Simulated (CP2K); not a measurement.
# H2SO4 (SMILES O=S(=O)(O)O): AM1

Aim: the vertical singlet–triplet gap of H2SO4 at AM1, from 2 runs. 

Program for the calculation: CP2K 2026.2.

3 further runs of the same task are left out: 2 that didn't finish, 1 set aside as unsound or not needed.

## (1) The molecule

The species is H2SO4 (7 atoms), meant as a singlet with charge 0. SMILES: `O=S(=O)(O)O`. Geometry: relaxed at GFN2-xTB. This is one conformer, not always the lowest.

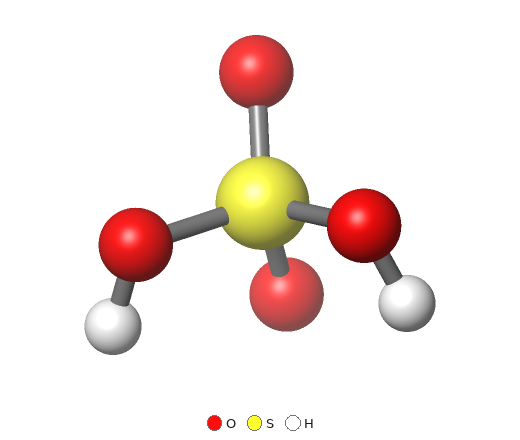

Viewed from a chosen angle; oxygen red, sulfur yellow, hydrogen white.

## (2) The energy at AM1

molecule.xyz reads:

```xyz
7

O      0.355920    -1.603930     0.826820
S     -0.007510    -0.450020     0.105580
O     -0.922300    -0.512740    -0.986920
O     -0.560050     0.638090     1.114530
O      1.302360     0.264270    -0.427180
H     -1.281170     1.087460     0.677060
H      1.112740     0.576870    -1.309890
```

qs.inp reads:

```
&GLOBAL
 PROJECT qs
 RUN_TYPE ENERGY
 PRINT_LEVEL MEDIUM
&END GLOBAL

&FORCE_EVAL
 METHOD Quickstep
 &DFT
  ! Quickstep
  &QS
   METHOD AM1
   EPS_DEFAULT 1.0E-10
   &SE
    &COULOMB
     CUTOFF [angstrom] 50
     RC_RANGE [angstrom] 0
    &END COULOMB
    &EXCHANGE
     CUTOFF [angstrom] 50
     RC_RANGE [angstrom] 0
    &END EXCHANGE
   &END SE
  &END QS
  ! no periodic images
  &POISSON
   PERIODIC NONE
   POISSON_SOLVER ANALYTIC
  &END POISSON
  ! SCF settings
  &SCF
   SCF_GUESS ATOMIC
   EPS_SCF 1.0E-06
   MAX_SCF 150
   ADDED_MOS 2
   &DIAGONALIZATION
    ALGORITHM STANDARD
   &END DIAGONALIZATION
   &MIXING
    METHOD DIRECT_P_MIXING
    ALPHA 0.4
   &END MIXING
  &END SCF
  ! extra output
  &PRINT
   &MOMENTS
    PERIODIC F
    REFERENCE COM
    MAX_MOMENT 1
   &END MOMENTS
   &MO ON
    ENERGIES T
    OCCUPATION_NUMBERS T
    NDIGITS 6
    &EACH
     QS_SCF 0
    &END EACH
    ADD_LAST NUMERIC
   &END MO
   &HIRSHFELD OFF
   &END HIRSHFELD
  &END PRINT
 &END DFT
 ! structure
 &SUBSYS
  ! box in angstrom
  &CELL
   ABC 10.6 10.7 10.4
   PERIODIC NONE
  &END CELL
  &TOPOLOGY
   COORD_FILE_NAME molecule.xyz
   COORD_FILE_FORMAT XYZ
   &CENTER_COORDINATES
   &END CENTER_COORDINATES
  &END TOPOLOGY
 &END SUBSYS
&END FORCE_EVAL
```

Run with:

```bash
$ OMP_NUM_THREADS=1 cp2k.psmp -i qs.inp > qs.out 2>&1
```

Output:

```text
CP2K| version string:                                       CP2K version 2026.2
[...]
 GLOBAL| Method name                                                        CP2K
[...]
 GLOBAL| Run type                                                         ENERGY
[...]
                             - Atoms:                                          7
[...]
                             - Spherical basis functions:                     22
[...]
 Number of electrons:                                                         32
[...]
     1 P_Mix/Diag. 0.40E+00    0.0     0.74479037       -49.2469005660 -4.92E+01
[...]
    17 DIIS/Diag.  0.12E-06    0.0     0.00000020       -55.2783889603 -1.43E-12
  *** SCF run converged in    17 steps ***
  Core-core repulsion energy [eV]:                           2739.26936882597511
  Core Hamiltonian energy [eV]:                             -2559.32951110919976
  Two-electron integral energy [eV]:                        -3368.28263737770021
  Electronic energy [eV]:                                   -4243.47082979804964
  Total energy [eV]:                                        -1504.20146097207498
  Atomic reference energy [eV]:                              1496.65210597257010
  Heat of formation [kcal/mol]:                              -174.09227585936389
[...]
 SE_DIPOLE| Moment [Debye]          0.58833047      -2.90059773       1.46423172
 SE_DIPOLE| Derivative [a.u.]       0.00000000       0.00000000       0.00000000
 ENERGY| Total FORCE_EVAL ( QS ) energy [hartree]            -55.278388960348792
[...]
```

It took 1.1 s on 1 thread of Intel Xeon Platinum 8488C (Sapphire Rapids), shared host; peak memory 0.19 GiB.

## (3) The triplet at the same level

molecule.xyz is that of step 2.

calc.inp reads:

```
&GLOBAL
    PROJECT_NAME calc
    RUN_TYPE ENERGY
    PRINT_LEVEL MEDIUM
&END GLOBAL

&FORCE_EVAL
    METHOD Quickstep
    &DFT
        MULTIPLICITY 3
        UKS T
        &QS
            METHOD AM1
            EPS_DEFAULT 1.0E-10
            &SE
                &COULOMB
                    CUTOFF [angstrom] 50
                    RC_RANGE [angstrom] 0
                &END COULOMB
                &EXCHANGE
                    CUTOFF [angstrom] 50
                    RC_RANGE [angstrom] 0
                &END EXCHANGE
            &END SE
        &END QS
        &POISSON
            PERIODIC NONE
            POISSON_SOLVER ANALYTIC
        &END POISSON
        &SCF
            SCF_GUESS ATOMIC
            EPS_SCF 1.0E-06
            MAX_SCF 50
            &OT
                MINIMIZER DIIS
                PRECONDITIONER FULL_ALL
            &END OT
            &OUTER_SCF
                EPS_SCF 1.0E-06
                MAX_SCF 5
            &END OUTER_SCF
        &END SCF
        &PRINT
            &MOMENTS
                PERIODIC F
                REFERENCE COM
                MAX_MOMENT 1
            &END MOMENTS
            &MO_CUBES
                NLUMO 3
                NHOMO -1
                WRITE_CUBE F
            &END MO_CUBES
            &HIRSHFELD OFF
            &END HIRSHFELD
        &END PRINT
    &END DFT
    &SUBSYS
        &CELL
            ABC 10.6 10.7 10.4
            PERIODIC NONE
        &END CELL
        &TOPOLOGY
            COORD_FILE_NAME molecule.xyz
            COORD_FILE_FORMAT XYZ
            &CENTER_COORDINATES
            &END CENTER_COORDINATES
        &END TOPOLOGY
    &END SUBSYS
&END FORCE_EVAL
```

Run with:

```bash
$ OMP_NUM_THREADS=1 cp2k.psmp -i calc.inp > calc.out 2>&1
```

Output:

```text
CP2K| version string:                                       CP2K version 2026.2
[...]
 GLOBAL| Method name                                                        CP2K
[...]
 GLOBAL| Run type                                                         ENERGY
[...]
                             - Atoms:                                          7
[...]
                             - Spherical basis functions:                     22
[...]
 Number of electrons:                                                         17
[...]
     1 OT DIIS     0.15E+00    0.0     0.15126408       -50.4683916482 -5.05E+01
[...]
    21 OT DIIS     0.15E+00    0.0     0.00000096       -55.1392086890 -1.59E-09
  *** SCF run converged in    21 steps ***
  Core-core repulsion energy [eV]:                           2739.26936882597511
  Core Hamiltonian energy [eV]:                             -2539.26522475832962
  Two-electron integral energy [eV]:                        -3400.83663450332233
  Electronic energy [eV]:                                   -4239.68354200999056
  Total energy [eV]:                                        -1500.41417318401591
  Atomic reference energy [eV]:                              1496.65210597257010
  Heat of formation [kcal/mol]:                               -86.75533774997163
[...]
 SE_DIPOLE| Moment [Debye]          0.32648162      -0.81109453       0.63481906
 SE_DIPOLE| Derivative [a.u.]       0.00000000       0.00000000       0.00000000
 *** WARNING in qs_scf_post_se.F:140 :: Printing of MO cube files not ***
 *** implemented for Semi-Empirical method.                           ***
 ENERGY| Total FORCE_EVAL ( QS ) energy [hartree]            -55.139208689032067
[...]
```

Run time: 2.5 s. Hardware: 1 thread of Intel Xeon Platinum 8488C (Sapphire Rapids), shared host; peak memory 0.19 GiB.

## (4) Outcome

At AM1:

| quantity | value |
| --- | --- |
| singlet: total energy | -55.27839 Eh |
| singlet: dipole moment | 3.30 D |
| singlet: HOMO energy | -13.53 eV |
| singlet: LUMO energy | -0.99 eV |
| singlet: HOMO–LUMO gap | 12.54 eV |
| singlet: heat of formation | -174.1 kcal/mol |
| triplet: total energy | -55.13921 Eh |
| triplet: dipole moment | 1.08 D |
| triplet: heat of formation | -86.8 kcal/mol |
| vertical energy of the triplet above the singlet | 3.787 eV |

What this shows: At this shape the triplet lies 3.79 eV (365 kJ/mol) above the singlet.
